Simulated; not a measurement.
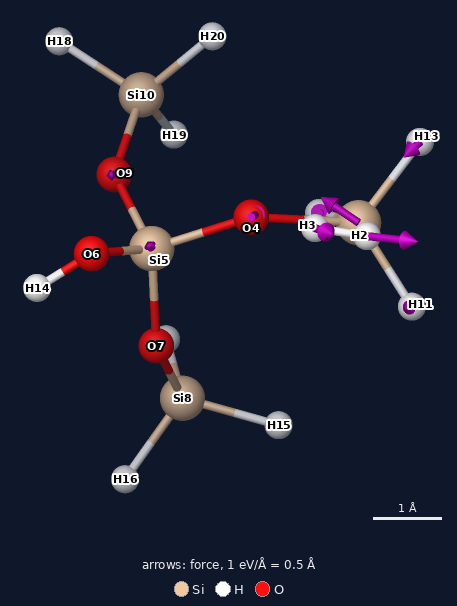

Starting geometry of Si$_{4}$H$_{12}$O$_{4}$ (started from a transition state, displaced along its imaginary mode) with the computed forces as purple arrows. Style: ball-and-stick. Shown at a tilt.

The calculation used RKS PBE0-D4/def2-TZVP.

Input file:
```yaml
crystal:
  periodic: [false, false, false]
  atoms:
    - {symbol: Si, position_ang: [0.022342, -1.319497, 1.763123]}
    - {symbol: H, position_ang: [1.778408, -1.339469, 2.423613]}
    - {symbol: H, position_ang: [1.891928, -1.056285, 1.698377]}
    - {symbol: O, position_ang: [1.168853, -0.657992, 0.578561]}
    - {symbol: Si, position_ang: [1.056281, 0.508990, -0.541940]}
    - {symbol: O, position_ang: [2.577129, 0.921682, -0.919643]}
    - {symbol: O, position_ang: [0.258522, 1.782554, 0.052834]}
    - {symbol: Si, position_ang: [-1.225727, 2.367600, 0.422225]}
    - {symbol: O, position_ang: [0.258782, -0.098604, -1.808595]}
    - {symbol: Si, position_ang: [-0.786737, -1.252154, -2.317751]}
    - {symbol: H, position_ang: [-0.342130, -0.618577, 3.018797]}
    - {symbol: H, position_ang: [-1.113898, -1.059882, 0.870652]}
    - {symbol: H, position_ang: [-0.000914, -2.822056, 1.964979]}
    - {symbol: H, position_ang: [2.737813, 1.763317, -1.348718]}
    - {symbol: H, position_ang: [-1.575111, 2.008527, 1.821024]}
    - {symbol: H, position_ang: [-1.172270, 3.841676, 0.280264]}
    - {symbol: H, position_ang: [-2.241198, 1.808510, -0.504553]}
    - {symbol: H, position_ang: [-0.677748, -1.323492, -3.794320]}
    - {symbol: H, position_ang: [-2.176193, -0.885544, -1.935886]}
    - {symbol: H, position_ang: [-0.438132, -2.569201, -1.722840]}
basis:
  gaussian: {orbitals: def2-TZVP}
hamiltonian: {xc: pbe0, dispersion: d4}
relax: {f_tol: 0.005, max_steps: 200}
```

Launched with:
```bash
dft run in.yaml --threads 4 --pin off --events-out ev --progress --plain --max-ram 46080MiB --backend cuda --devices 0, --max-vram 37GiB
```

> Is this structure relaxed? If not, where do the atoms go?

It isn't relaxed: the largest force vector, on H2, is 1.84 eV/Å. The final displacements have little in common with the starting forces (cosine between the two patterns 0.15). The atom that moves furthest after the best rigid fit is H19 (2.50 Å). By element the largest moves are H 2.50 Å, O 1.26 Å, Si 0.69 Å. Among the contacts that change: H3–O4 1.391 → 3.481 Å, Si1–H2 1.876 → 3.625 Å, Si1–H3 1.889 → 3.504 Å, Si1–O4 1.776 → 1.638 Å. Bond angles that change, for instance: O4–Si1–H12 91.6° → 107.7°, Si1–O4–Si5 133.2° → 147.8°, O4–Si1–H11 123.2° → 110.1°. Among other motions, groups turn about Si1–O4 by about 135°, O9–Si10 by about 110°, O4–Si5 by about 95°. Over 121 accepted moves (132 points after the start) the energy falls by 40.8 kcal/mol. Largest force component: 1.6 eV/Å at the start, 0.0045 eV/Å at the end. The line search rejected the trial steps at points 8, 47, 56, 57, 63, 71, 75, 118 and more of the run, counted from 0. The forces were under the threshold at step 122 (counted from 0), but the run went on from there.

The PBE0-D4/def2-TZVP run behind this (20 atoms in its input) took 3.1 min of wall time on one NVIDIA H100 GPU, with 4 threads of AMD EPYC 7R13. The host and GPU were shared, so the time is rough. The program was a development build.
